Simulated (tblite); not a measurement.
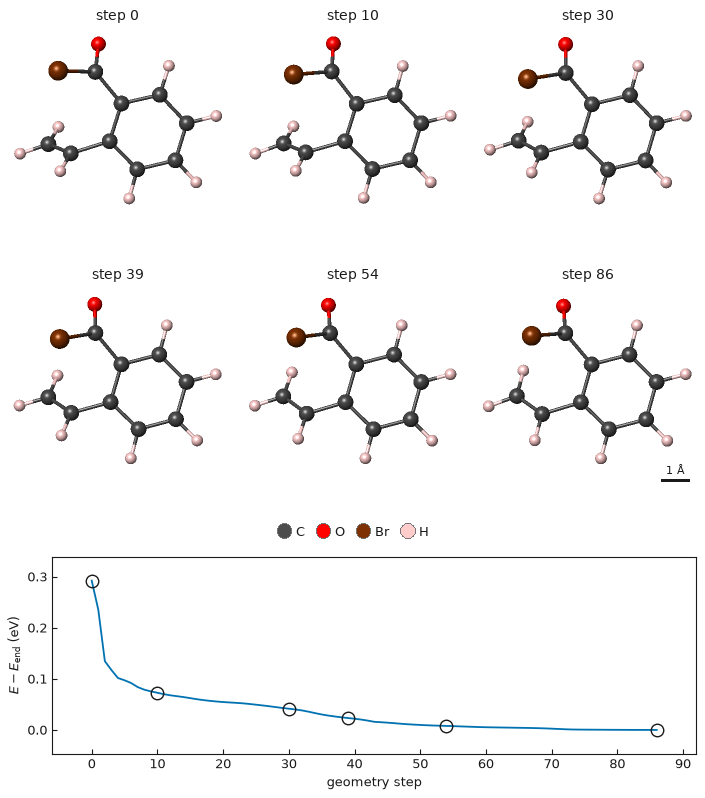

Frames of a relaxation of C9H7BrO, marked on the history of the run. A ball-and-stick model, seen face on.

These are results of GFN2-xTB geometry optimisation, gas phase in tblite, not measurements. 

**What happens along the run?**

The atom that moves furthest after the best rigid fit is an H atom (0.74 Å). By element the largest moves are H 0.74 Å, C 0.31 Å, O 0.28 Å, Br 0.25 Å. Some distances before and after: Br–C 1.908 → 2.003 Å, C–O 1.225 → 1.181 Å, C–C 1.356 → 1.327 Å, C–C 1.400 → 1.381 Å. Bond angles that change, for instance: C–C–Br 120.4° → 111.3°, C–C–O 121.9° → 130.6°, C–C–C 121.8° → 124.7°. Among other motions, torsion angles change about C–C by about 30°. After 86 geometry steps the energy has fallen by 0.292 eV. From step 0 to 10: the Br atom moves most (0.14 Å), energy −0.219 eV. From step 10 to 30: an H atom moves most (0.18 Å), energy −0.031 eV. From step 30 to 39: an H atom moves most (0.23 Å), energy −0.018 eV. From step 39 to 54: an H atom moves most (0.19 Å), energy −0.015 eV. From step 54 to 86: an H atom moves most (0.18 Å), energy −0.008 eV.

```
step  E − E(0), eV
   0        0.0000
   1       -0.0570
   2       -0.1576
   3       -0.1750
   4       -0.1906
   5       -0.1950
   6       -0.2004
   7       -0.2083
   8       -0.2134
   9       -0.2168
  10       -0.2195
  14       -0.2279
  18       -0.2353
  22       -0.2392
  26       -0.2442
  30       -0.2506
  34       -0.2593
  38       -0.2675
  42       -0.2739
  46       -0.2789
  50       -0.2824
  54       -0.2843
  58       -0.2861
  62       -0.2874
  66       -0.2882
  70       -0.2897
  74       -0.2915
  78       -0.2918
  82       -0.2921
  86       -0.2922
```

The GFN2-xTB geometry optimisation behind this (18 atoms in its input) needed 0.67 s (wall time) on one thread of Arm Neoverse V2, with a peak memory of 0.18 GiB. The host was shared with other jobs.
